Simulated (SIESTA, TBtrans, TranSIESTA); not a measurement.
# Mo chain with an N atom bridging one bond (relaxed at zero bias, lead layers held): electron transport, part 4 of 6

Wanted: T(E) and the current-voltage curve of Mo chain with an N atom bridging one bond (relaxed at zero bias, lead layers held). The current runs along the third cell vector; the first and last atoms are layers of the leads.

SIESTA 5.4.2, TranSIESTA 5.4.2 and TBtrans 5.4.2; LDA, numerical atomic orbitals (DZP), PseudoDojo norm-conserving files converted to PSML; Green functions with half-infinite leads (the session's first sound run).

So far, conductance (G₀): step 5 (transmission at zero bias, case first run) 1.50. Also open channels of the lead: step 5 6.00.

## Step 9: Transmission and current under bias, case first run, bias 0.5 V

This step: LDA, numerical atomic orbitals (DZP), PseudoDojo norm-conserving files converted to PSML; open system by non-equilibrium Green functions (TBtrans 5.4.2).

Contents of TBT.fdf:

```
TS.Voltage 0.5 eV
%block TBT.k
  1 0 0 0.0
  0 1 0 0.0
  0 0 1 0.0
%endblock TBT.k
%block TBT.Contour.line
  from -2.0125 eV to 2.0125 eV
  delta 0.025 eV
  method mid-rule
%endblock TBT.Contour.line
TBT.T.Bulk true
TBT.DOS.Gf true
TBT.T.Eig 3
TBT.Elecs.Eta 0.0001 eV
TBT.DOS.A true
TBT.Current.Orb true
%include DEV.fdf
```

On the command line:

```
OMP_NUM_THREADS=1 mpirun -n 4 tbtrans TBT.fdf > main.tbt0.5.out
```

The program printed:

```text
[set-up: chosen lines alone; mixer, timer, moment and ruler lines and repeats of a warning are left out throughout]
                           *  WELCOME TO TBtrans  *
reinit: Reading from file TBT.fdf
reinit: System Label: DEV
tbt: Number of transport k-points = 1
tbt: Electronic temperature (reference)             =  300.0000 K
tbt: Voltage                                        =    0.5000 Volts
tbt:           >> Electrodes <<
tbt: >> Left
tbt:   Chemical shift                               =    0.250000 eV
tbt:   Electronic temperature                       =  300.000000 K
[...]
tbt:   Chemical shift                               =   -0.250000 eV
tbt:   Electronic temperature                       =  300.000000 K
tbt:   Electrode self-energy imaginary Eta          =  0.1000E-03 eV
ts:              >> TBtrans contour <<
 Left principal cell is perfect!
 Right principal cell is perfect!
Region (5): [A]-device
  [ 5 -- 9 ]
  [ 1 -- 4 ]
  [ 5 -- 9 ]
  [ 10 -- 13 ]
  [ 5 -- 9 ]
Region (2): [TRI] device region
tbt: [memory] sum of electrode and sparse: 1.232 MB
tbt: Estimated file size of DEV.TBT.nc: 4.616 MB
[...]
Currents (ensure entire Fermi function window):
Left -> Right, V [V] / I [A]: 0.500000     V / 0.268577E-04 A
Left -> Right, V [V] / P [W]: 0.500000     V / -.584753E-05 W
```

The job ended after 2.9 s (4 MPI ranks of Arm Neoverse V1, shared host; peak memory 0.19 GiB).

One spin; bias 0.5 V. Transmission against energy, zero at the mean Fermi level:

| energy (eV) | transmission |
| --- | --- |
| -2.000 | 0.878 |
| -1.800 | 0.494 |
| -1.600 | 0.570 |
| -1.400 | 0.619 |
| -1.200 | 1.16 |
| -1.000 | 1.45 |
| -0.950 | 1.61 |
| -0.800 | 1.12 |
| -0.600 | 1.12 |
| -0.550 | 1.80 |
| -0.400 | 1.07 |
| -0.200 | 1.10 |
| 0.000 | 1.26 |
| 0.200 | 1.91 |
| 0.275 | 2.30 |
| 0.400 | 1.92 |
| 0.600 | 2.32 |
| 0.800 | 3.06 |
| 0.825 | 3.07 |
| 1.000 | 2.51 |
| 1.175 | 2.45 |
| 1.200 | 2.35 |
| 1.400 | 1.53 |
| 1.600 | 0.647 |
| 1.800 | 0.905 |
| 2.000 | 0.544 |

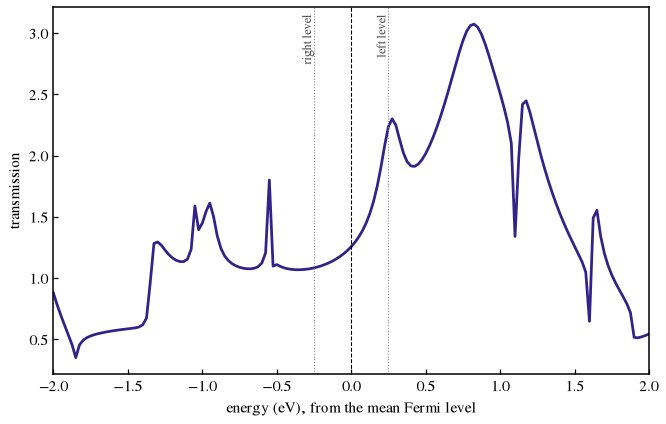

Transmission, plotted against energy.

The current is 53.7 μA for both spins, so I/V is 1.39 G0. TBtrans prints one spin, half of that. By hand: Landauer's sum over the window from -0.25 to 0.25 eV: T at five even points is 1.08, 1.14, 1.26, 1.53, 2.24, Simpson's rule gives a mean of 1.38, and I ≈ 77.48 µS × 1.38 × 0.5 V = 53.3 μA, with sharp Fermi edges.

## Step 10: The open system under bias, case first run, bias 0.75 V

This step: LDA, numerical atomic orbitals (DZP), PseudoDojo norm-conserving files converted to PSML; open system by non-equilibrium Green functions (TranSIESTA 5.4.2).

The bias moves on to 0.75 V from the last converged density.

Contents of DEV.fdf:

```
SystemLabel DEV
NumberOfAtoms 13
NumberOfSpecies 2
%block ChemicalSpeciesLabel
  1 42 Mo
  2 7 N
%endblock ChemicalSpeciesLabel
LatticeConstant 1.0 Ang
%block LatticeVectors
  9.000000 0.000000 0.000000
  0.000000 9.000000 0.000000
  0.000000 0.000000 27.200000
%endblock LatticeVectors
AtomicCoordinatesFormat Ang
%block AtomicCoordinatesAndAtomicSpecies
  4.500000 4.500000 1.125000 1
  4.500000 4.500000 3.375000 1
  4.500000 4.500000 5.625000 1
  4.500000 4.500000 7.875000 1
  4.254955 4.500002 9.896245 1
  4.499049 4.499999 12.540724 1
  6.069697 4.500001 13.600246 2
  4.499148 4.500001 14.662863 1
  4.255381 4.500001 17.303120 1
  4.500000 4.500000 19.325000 1
  4.500000 4.500000 21.575000 1
  4.500000 4.500000 23.825000 1
  4.500000 4.500000 26.075000 1
%endblock AtomicCoordinatesAndAtomicSpecies
XC.Functional LDA
XC.Authors PW92
PAO.BasisSize DZP
PAO.EnergyShift 0.01 Ry
PAO.SplitNorm 0.15
Mesh.Cutoff 300 Ry
ElectronicTemperature 300 K
Spin non-polarized
MaxSCFIterations 120
SCF.MustConverge true
SCF.DM.Tolerance 0.002
SCF.H.Tolerance 0.03 eV
TS.SCF.DM.Tolerance 0.0001
TS.SCF.H.Tolerance 3.675e-04 Ry
SCF.Mixer.Method Pulay
SCF.Mixer.Weight 0.1
SCF.Mixer.History 4
WriteMullikenPop 1
%block kgrid.MonkhorstPack
  1 0 0 0.0
  0 1 0 0.0
  0 0 6 0.0
%endblock kgrid.MonkhorstPack
%block TS.Elecs
  Left
  Right
%endblock TS.Elecs
%block TS.Elec.Left
  HS ELEC.TSHS
  DM-init bulk
  chemical-potential Left
  semi-inf-direction -A3
  electrode-position 1
  bulk true
  Eta 0.0001 eV
  Out-of-core true
  tbt.Out-of-core false
%endblock TS.Elec.Left
%block TS.Elec.Right
  HS ELEC.TSHS
  DM-init bulk
  chemical-potential Right
  semi-inf-direction +A3
  electrode-position end -1
  bulk true
  Eta 0.0001 eV
  Out-of-core true
  tbt.Out-of-core false
%endblock TS.Elec.Right
%block TS.ChemPots
  Left
  Right
%endblock TS.ChemPots
%block TS.ChemPot.Left
  mu V/2
  contour.eq
    begin
      C-Left
      T-Left
    end
%endblock TS.ChemPot.Left
%block TS.Contour.C-Left
  part circle
  from -80.0 eV + V/2 to -10 kT + V/2
  points 40
  method g-legendre
%endblock TS.Contour.C-Left
%block TS.Contour.T-Left
  part tail
  from prev to inf
  points 10
  method g-fermi
%endblock TS.Contour.T-Left
%block TS.ChemPot.Right
  mu -V/2
  contour.eq
    begin
      C-Right
      T-Right
    end
%endblock TS.ChemPot.Right
%block TS.Contour.C-Right
  part circle
  from -80.0 eV - V/2 to -10 kT - V/2
  points 40
  method g-legendre
%endblock TS.Contour.C-Right
%block TS.Contour.T-Right
  part tail
  from prev to inf
  points 10
  method g-fermi
%endblock TS.Contour.T-Right
TS.Elecs.Neglect.Principal true
TS.Contours.Eq.Pole 2.5 eV
%block TS.Contours.nEq
  neq
%endblock TS.Contours.nEq
%block TS.Contour.nEq.neq
  part line
  from -|V|/2 - 5 kT to |V|/2 + 5 kT
  delta 0.02 eV
  method mid-rule
%endblock TS.Contour.nEq.neq
SaveElectrostaticPotential true
DM.UseSaveDM true
SolutionMethod transiesta
TS.Voltage 0.75 eV
TS.SCF.dQ.Converge false
TS.Contours.nEq.Eta 0.005 eV
```

On the command line:

```
OMP_NUM_THREADS=1 mpirun -n 4 siesta DEV.fdf > main.scf0.75.out
```

The program printed:

```text
[...]
initatomlists: Number of atoms, orbitals, and projectors:     13   241   224
siesta: k-grid: Number of k-points = 4
ts: Voltage                                         =    0.7500 Volts
Attempting to read DM, EDM from TSDE file... Succeeded...
InitMesh: MESH = 96 x 96 x 288 = 2654208
[...]
iscf     Eharris(eV)        E_KS(eV)     FreeEng(eV)     dDmax    Ef(eV) dHmax(eV)
[...]
ts-scf:   16   -29929.023570   -29929.022996   -29929.022996  0.000200 -4.100797  0.008743
ts-q:    60.164    54.903     1.024    54.903     0.957  0.479E-01
[...]
ts-q:    60.164    54.903     1.024    54.903     0.958  0.486E-01
ts-scf:   19   -29929.035759   -29929.032115   -29929.032115  0.000065 -4.100797  0.003274
[...]
SCF Convergence by DM+H criterion
max |DM_out - DM_in|         :     0.0000651411
max |H_out - H_in|      (eV) :     0.0032741866
     Q(TS) - Q(dev)          :     0.0486009476
SCF cycle converged after 19 iterations
Total charge                  [Q]  :    173.04860
Excess charge                [dQ]  :  4.86009E-02
siesta:         Total =  -23185.263115
siesta:         Fermi =      -4.100797
dhscf: Vacuum level (max, mean) =    0.604917    0.010857 eV
Job completed
```

Elapsed: 17 s, on 4 MPI ranks; peak memory 1 GiB.

The potential energy less that at 0 V, bias 0.75 V oscillates, so the rows of the table below give means over windows of 2.5 Å about each position, cut where the curve ends. Its maxima inside the range that stand out by 2 % of the span (Å: eV): 7.9: 0.355, 9.7: 0.349, 12.5: 0.235, 14.4: 0.187, 18.3: -0.291, 21.5: -0.322. Its minima: 6.4: 0.316, 8.9: 0.298, 11.4: 0.184, 13.5: 0.122, 17.5: -0.348, 19.3: -0.370.

Electrostatic, mean over the points within 1.5 Å of the atoms' projections. The potential energy less that at 0 V, bias 0.75 V by z; means over each step:

| z (Å) | potential energy less that at 0 V, bias 0.75 V (eV) |
| --- | --- |
| 0.0 | 0.367 |
| 2.5 | 0.346 |
| 5.0 | 0.322 |
| 7.5 | 0.330 |
| 10.0 | 0.291 |
| 12.5 | 0.181 |
| 15.0 | 0.0629 |
| 17.5 | -0.298 |
| 20.0 | -0.341 |
| 22.5 | -0.327 |
| 25.0 | -0.352 |

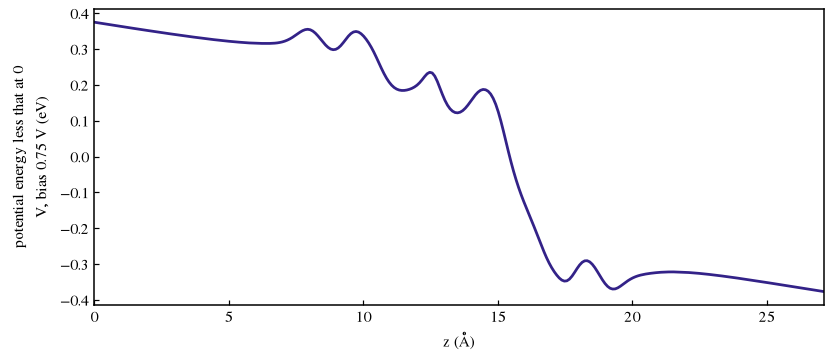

Potential energy less that at 0 V, bias 0.75 V against z.

The open region is not held to a fixed charge; it ends 0.049 electron over neutrality, which can shift levels.

## Step 11: Transmission and current under bias, case first run, bias 0.75 V

This step: LDA, numerical atomic orbitals (DZP), PseudoDojo norm-conserving files converted to PSML; open system by non-equilibrium Green functions (TBtrans 5.4.2).

TBT.fdf, as its differences from that of step 9:

```diff
@@ -1,2 +1,2 @@
-TS.Voltage 0.5 eV
+TS.Voltage 0.75 eV
 %block TBT.k
```

On the command line:

```
OMP_NUM_THREADS=1 mpirun -n 4 tbtrans TBT.fdf > main.tbt0.75.out
```

The program printed:

```text
[set-up: chosen lines alone; mixer, timer, moment and ruler lines and repeats of a warning are left out throughout]
                           *  WELCOME TO TBtrans  *
reinit: Reading from file TBT.fdf
reinit: System Label: DEV
tbt: Number of transport k-points = 1
tbt: Electronic temperature (reference)             =  300.0000 K
tbt: Voltage                                        =    0.7500 Volts
tbt:           >> Electrodes <<
tbt: >> Left
tbt:   Chemical shift                               =    0.375000 eV
tbt:   Electronic temperature                       =  300.000000 K
[...]
tbt:   Chemical shift                               =   -0.375000 eV
tbt:   Electronic temperature                       =  300.000000 K
tbt:   Electrode self-energy imaginary Eta          =  0.1000E-03 eV
ts:              >> TBtrans contour <<
 Left principal cell is perfect!
 Right principal cell is perfect!
Region (5): [A]-device
  [ 5 -- 9 ]
  [ 1 -- 4 ]
  [ 5 -- 9 ]
  [ 10 -- 13 ]
  [ 5 -- 9 ]
Region (2): [TRI] device region
tbt: [memory] sum of electrode and sparse: 1.232 MB
tbt: Estimated file size of DEV.TBT.nc: 4.616 MB
[...]
Currents (ensure entire Fermi function window):
Left -> Right, V [V] / I [A]: 0.750000     V / 0.396480E-04 A
Left -> Right, V [V] / P [W]: 0.750000     V / -.128282E-04 W
```

The job ended after 2.9 s (4 MPI ranks; peak memory 0.19 GiB).

One spin; bias 0.75 V. Transmission against energy, zero at the mean Fermi level:

| energy (eV) | transmission |
| --- | --- |
| -2.0000 | 1.01 |
| -1.7500 | 0.683 |
| -1.5000 | 0.674 |
| -1.2500 | 0.715 |
| -1.1500 | 1.57 |
| -1.0000 | 1.24 |
| -0.8750 | 1.59 |
| -0.7500 | 1.09 |
| -0.5000 | 1.08 |
| -0.4250 | 2.14 |
| -0.2500 | 1.07 |
| 0.0000 | 1.19 |
| 0.2500 | 1.73 |
| 0.3750 | 2.35 |
| 0.5000 | 2.05 |
| 0.7500 | 2.80 |
| 0.9000 | 3.25 |
| 1.0000 | 2.46 |
| 1.2500 | 2.10 |
| 1.5000 | 1.33 |
| 1.7500 | 1.21 |
| 2.0000 | 0.580 |

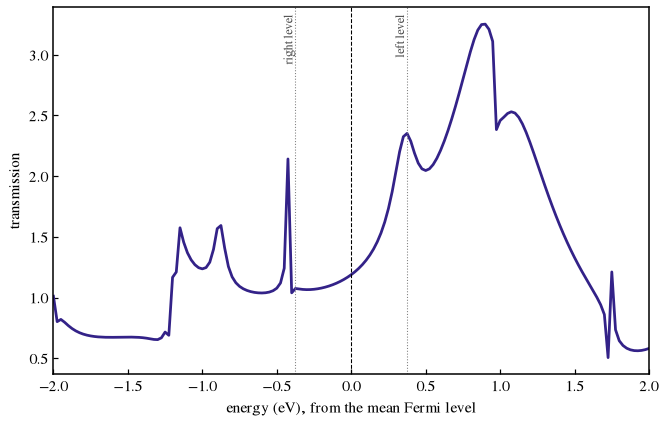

Transmission against energy.

The current is 79.3 μA for both spins, so I/V is 1.36 G0. TBtrans prints one spin, half of that. By hand: Landauer's sum over the window from -0.375 to 0.375 eV: T at five even points is 1.07, 1.08, 1.19, 1.50, 2.35, Simpson's rule gives a mean of 1.34, and I ≈ 77.48 µS × 1.34 × 0.75 V = 78.0 μA, with sharp Fermi edges.

## Step 12: Transmission and current under bias, case first run, bias 1 V

The self-consistent run for this step, of the same form as before, is left out; it ended after 17 cycles with 0.047 electron out of balance.

TBT.fdf, as its differences from that of step 11:

```diff
@@ -1,2 +1,2 @@
-TS.Voltage 0.75 eV
+TS.Voltage 1.0 eV
 %block TBT.k
```

On the command line:

```
OMP_NUM_THREADS=1 mpirun -n 4 tbtrans TBT.fdf > main.tbt1.out
```

The program printed:

```text
[set-up: chosen lines alone; mixer, timer, moment and ruler lines and repeats of a warning are left out throughout]
                           *  WELCOME TO TBtrans  *
reinit: Reading from file TBT.fdf
reinit: System Label: DEV
tbt: Number of transport k-points = 1
tbt: Electronic temperature (reference)             =  300.0000 K
tbt: Voltage                                        =    1.0000 Volts
tbt:           >> Electrodes <<
tbt: >> Left
tbt:   Chemical shift                               =    0.500000 eV
tbt:   Electronic temperature                       =  300.000000 K
[...]
tbt:   Chemical shift                               =   -0.500000 eV
tbt:   Electronic temperature                       =  300.000000 K
tbt:   Electrode self-energy imaginary Eta          =  0.1000E-03 eV
ts:              >> TBtrans contour <<
 Left principal cell is perfect!
 Right principal cell is perfect!
Region (5): [A]-device
  [ 5 -- 9 ]
  [ 1 -- 4 ]
  [ 5 -- 9 ]
  [ 10 -- 13 ]
  [ 5 -- 9 ]
Region (2): [TRI] device region
tbt: [memory] sum of electrode and sparse: 1.232 MB
tbt: Estimated file size of DEV.TBT.nc: 4.616 MB
[...]
Currents (ensure entire Fermi function window):
Left -> Right, V [V] / I [A]:  1.00000     V / 0.533570E-04 A
Left -> Right, V [V] / P [W]:  1.00000     V / -.228308E-04 W
```

Elapsed: 2.9 s, on 4 MPI ranks; peak memory 0.19 GiB.

One spin; bias 1 V. Transmission against energy, zero at the mean Fermi level:

| energy (eV) | transmission |
| --- | --- |
| -2.000 | 1.45 |
| -1.800 | 0.868 |
| -1.600 | 0.763 |
| -1.400 | 0.740 |
| -1.200 | 0.721 |
| -1.000 | 1.16 |
| -0.825 | 1.61 |
| -0.800 | 1.44 |
| -0.600 | 1.01 |
| -0.400 | 1.08 |
| -0.325 | 1.85 |
| -0.200 | 1.05 |
| 0.000 | 1.14 |
| 0.200 | 1.38 |
| 0.400 | 2.20 |
| 0.600 | 2.25 |
| 0.800 | 3.08 |
| 0.825 | 3.29 |
| 1.000 | 2.37 |
| 1.100 | 2.43 |
| 1.200 | 2.29 |
| 1.400 | 1.67 |
| 1.600 | 1.08 |
| 1.800 | 0.545 |
| 1.875 | 0.754 |
| 2.000 | 0.627 |

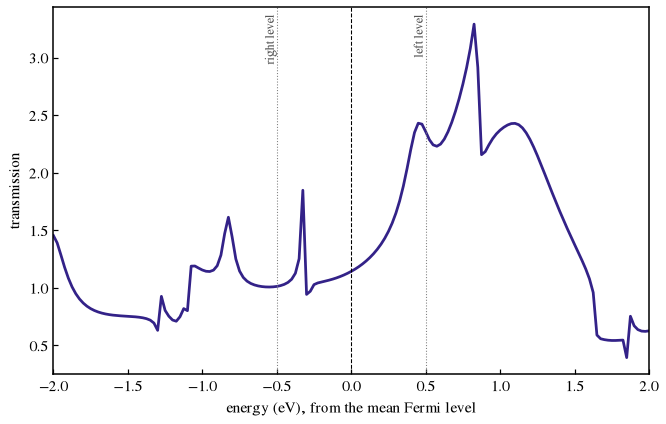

Transmission against energy.

The current is 107 μA for both spins, so I/V is 1.38 G0. TBtrans prints one spin, half of that.

## Step 13: Transmission and current under bias, case first run, bias 1.25 V

The self-consistent run for this step, of the same form as before, is left out; it ended after 19 cycles with 0.046 electron out of balance.

TBT.fdf, as its differences from that of step 12:

```diff
@@ -1,2 +1,2 @@
-TS.Voltage 1.0 eV
+TS.Voltage 1.25 eV
 %block TBT.k
```

On the command line:

```
OMP_NUM_THREADS=1 mpirun -n 4 tbtrans TBT.fdf > main.tbt1.25.out
```

The program printed:

```text
[set-up: chosen lines alone; mixer, timer, moment and ruler lines and repeats of a warning are left out throughout]
                           *  WELCOME TO TBtrans  *
reinit: Reading from file TBT.fdf
reinit: System Label: DEV
tbt: Number of transport k-points = 1
tbt: Electronic temperature (reference)             =  300.0000 K
tbt: Voltage                                        =    1.2500 Volts
tbt:           >> Electrodes <<
tbt: >> Left
tbt:   Chemical shift                               =    0.625000 eV
tbt:   Electronic temperature                       =  300.000000 K
[...]
tbt:   Chemical shift                               =   -0.625000 eV
tbt:   Electronic temperature                       =  300.000000 K
tbt:   Electrode self-energy imaginary Eta          =  0.1000E-03 eV
ts:              >> TBtrans contour <<
 Left principal cell is perfect!
 Right principal cell is perfect!
Region (5): [A]-device
  [ 5 -- 9 ]
  [ 1 -- 4 ]
  [ 5 -- 9 ]
  [ 10 -- 13 ]
  [ 5 -- 9 ]
Region (2): [TRI] device region
tbt: [memory] sum of electrode and sparse: 1.232 MB
tbt: Estimated file size of DEV.TBT.nc: 4.616 MB
[...]
Currents (ensure entire Fermi function window):
Left -> Right, V [V] / I [A]:  1.25000     V / 0.679488E-04 A
Left -> Right, V [V] / P [W]:  1.25000     V / -.351336E-04 W
```

Run time: 2.9 s. Hardware: 4 MPI ranks; peak memory 0.2 GiB.

One spin; bias 1.25 V. The transmission by energy, zero at the mean Fermi level:

| energy (eV) | transmission |
| --- | --- |
| -2.0000 | 1.46 |
| -1.9500 | 1.59 |
| -1.7500 | 0.958 |
| -1.5000 | 0.830 |
| -1.2500 | 0.815 |
| -1.0000 | 0.526 |
| -0.7500 | 1.32 |
| -0.5000 | 0.981 |
| -0.2500 | 1.20 |
| -0.2000 | 2.13 |
| 0.0000 | 1.11 |
| 0.2500 | 1.39 |
| 0.5000 | 2.46 |
| 0.7000 | 2.83 |
| 0.7500 | 1.88 |
| 1.0000 | 2.43 |
| 1.0750 | 2.46 |
| 1.2500 | 2.23 |
| 1.5000 | 1.30 |
| 1.7500 | 0.609 |
| 2.0000 | 0.762 |

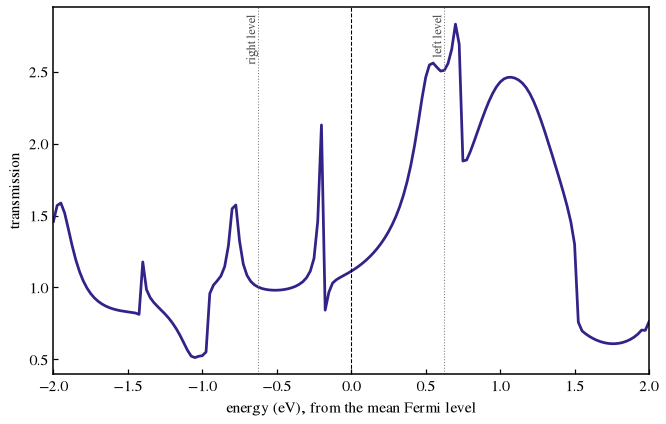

Transmission, plotted against energy.

The current is 136 μA for both spins, so I/V is 1.40 G0. TBtrans prints one spin, half of that.

## Step 14: Transmission and current under bias, case first run, bias 1.5 V

The self-consistent run for this step, of the same form as before, is left out; it ended after 35 cycles with 0.041 electron out of balance.

TBT.fdf, as its differences from that of step 13:

```diff
@@ -1,2 +1,2 @@
-TS.Voltage 1.25 eV
+TS.Voltage 1.5 eV
 %block TBT.k
```

On the command line:

```
OMP_NUM_THREADS=1 mpirun -n 4 tbtrans TBT.fdf > main.tbt1.5.out
```

The program printed:

```text
[set-up: chosen lines alone; mixer, timer, moment and ruler lines and repeats of a warning are left out throughout]
                           *  WELCOME TO TBtrans  *
reinit: Reading from file TBT.fdf
reinit: System Label: DEV
tbt: Number of transport k-points = 1
tbt: Electronic temperature (reference)             =  300.0000 K
tbt: Voltage                                        =    1.5000 Volts
tbt:           >> Electrodes <<
tbt: >> Left
tbt:   Chemical shift                               =    0.750000 eV
tbt:   Electronic temperature                       =  300.000000 K
[...]
tbt:   Chemical shift                               =   -0.750000 eV
tbt:   Electronic temperature                       =  300.000000 K
tbt:   Electrode self-energy imaginary Eta          =  0.1000E-03 eV
ts:              >> TBtrans contour <<
 Left principal cell is perfect!
 Right principal cell is perfect!
Region (5): [A]-device
  [ 5 -- 9 ]
  [ 1 -- 4 ]
  [ 5 -- 9 ]
  [ 10 -- 13 ]
  [ 5 -- 9 ]
Region (2): [TRI] device region
tbt: [memory] sum of electrode and sparse: 1.232 MB
tbt: Estimated file size of DEV.TBT.nc: 4.616 MB
[...]
Currents (ensure entire Fermi function window):
Left -> Right, V [V] / I [A]:  1.50000     V / 0.792244E-04 A
Left -> Right, V [V] / P [W]:  1.50000     V / -.499046E-04 W
```

It took 3 s on 4 MPI ranks; peak memory 0.2 GiB.

One spin; bias 1.5 V. The transmission by energy, zero at the mean Fermi level:

| energy (eV) | transmission |
| --- | --- |
| -2.000 | 1.19 |
| -1.900 | 1.65 |
| -1.800 | 1.24 |
| -1.600 | 0.905 |
| -1.400 | 0.929 |
| -1.200 | 0.798 |
| -1.000 | 0.421 |
| -0.800 | 1.56 |
| -0.600 | 0.980 |
| -0.400 | 0.983 |
| -0.200 | 1.08 |
| -0.075 | 1.71 |
| 0.000 | 1.07 |
| 0.200 | 1.24 |
| 0.400 | 1.62 |
| 0.575 | 2.50 |
| 0.600 | 2.20 |
| 0.650 | 2.37 |
| 0.800 | 1.91 |
| 1.000 | 2.36 |
| 1.175 | 2.55 |
| 1.200 | 2.55 |
| 1.400 | 1.09 |
| 1.600 | 0.735 |
| 1.800 | 0.671 |
| 2.000 | 0.789 |

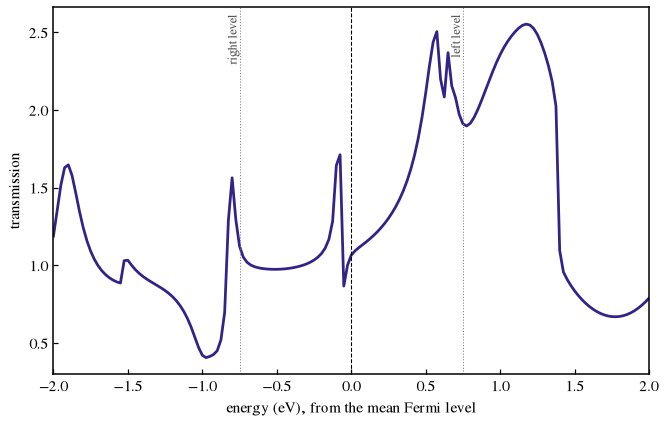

Transmission, plotted against energy.

The current is 158 μA for both spins, so I/V is 1.36 G0. TBtrans prints one spin, half of that.

## Step 15: The I-V curve, case first run

This step: LDA, numerical atomic orbitals (DZP), PseudoDojo norm-conserving files converted to PSML; open system by non-equilibrium Green functions (SIESTA post-processed).

The currents of all voltages are gathered, beside the estimate that a fixed zero-bias T(E) would give.

Table of current through one cell, both spins by bias:

| bias (V) | self-consistent (μA) | from the zero-bias transmission (μA) |
| --- | --- | --- |
| 0.000 | 0 | 0 |
| 0.250 | 28.0 | 30.2 |
| 0.500 | 53.7 | 61.1 |
| 0.750 | 79.3 | 89.4 |
| 1.000 | 107 | 119 |
| 1.250 | 136 | 154 |
| 1.500 | 158 | 193 |

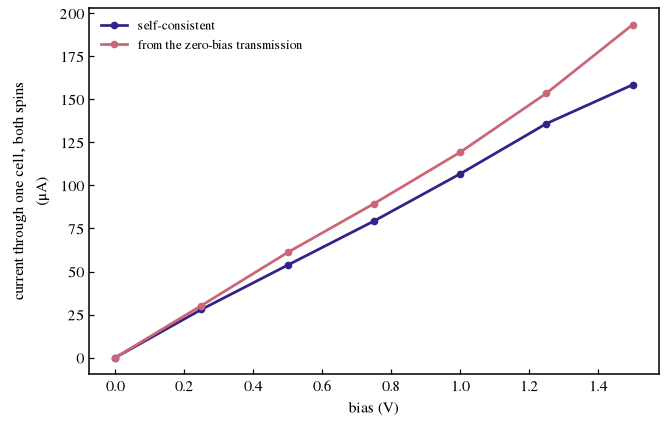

Current through one cell, both spins, plotted against bias.

(Continued in part 5 of 6.)

[Logs are printed without paths, hosts, clocks, repeated set-up lines and the standing remarks that a program may print on its own settings, such as how far it seeks lower states.]

[Hosts, paths, dates, database ids (printed as entryN), source tags and the programs' standing remarks are cut or masked in the printed files.]

[The hand estimate by Mott's formula is printed only where it lies within 25 % of the full integral.]
